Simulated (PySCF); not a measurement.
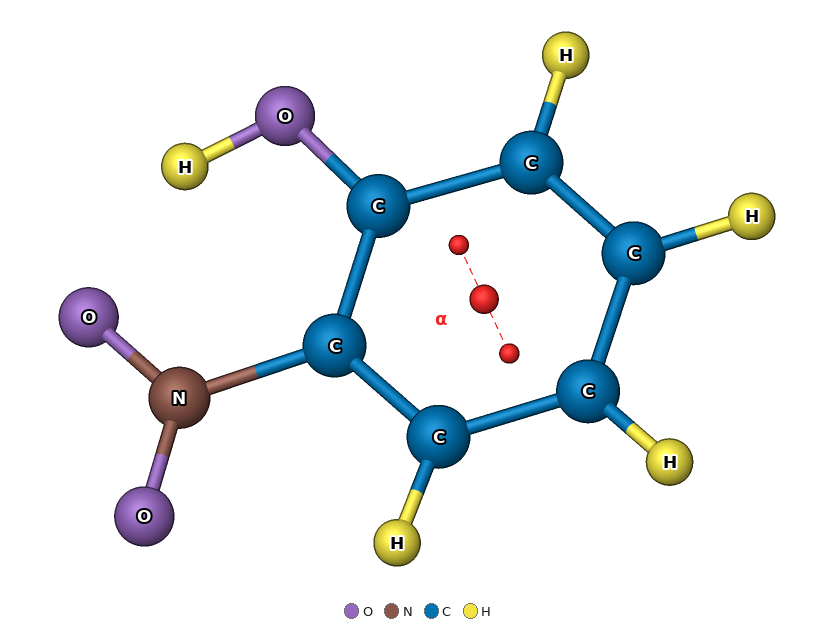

The small points mark where nucleus-independent chemical shifts (NICS) were computed: at the centre of each lettered ring and 1 Å above and below it. Computed geometry: PBE0-D3(BJ)/def2-SVP optimisation. No frequency run is at hand to confirm it as a minimum. Method: GIAO PBE/pcSseg-1 NMR shielding, non-relativistic, gas phase (PySCF 2.14.0).

Give NICS(0), NICS(1) and the out-of-plane component NICS(1)zz for each ring (means of the two sides).

```json
{"ring": "α", "members": "C6", "NICS(0)": "−8.1", "NICS(1)": "−9.3", "NICS(1)zz": "−21.1"}
```

Values in ppm.

What do the values say about the ring currents?

Ring α: diatropic, as in an aromatic ring. NICS is one index among several.

The PBE/pcSseg-1 NMR shielding run behind this (15 atoms in its input) took 44 s of wall time on one thread of Arm Neoverse V1, with a peak memory of 1.2 GiB. The host was shared with other jobs.
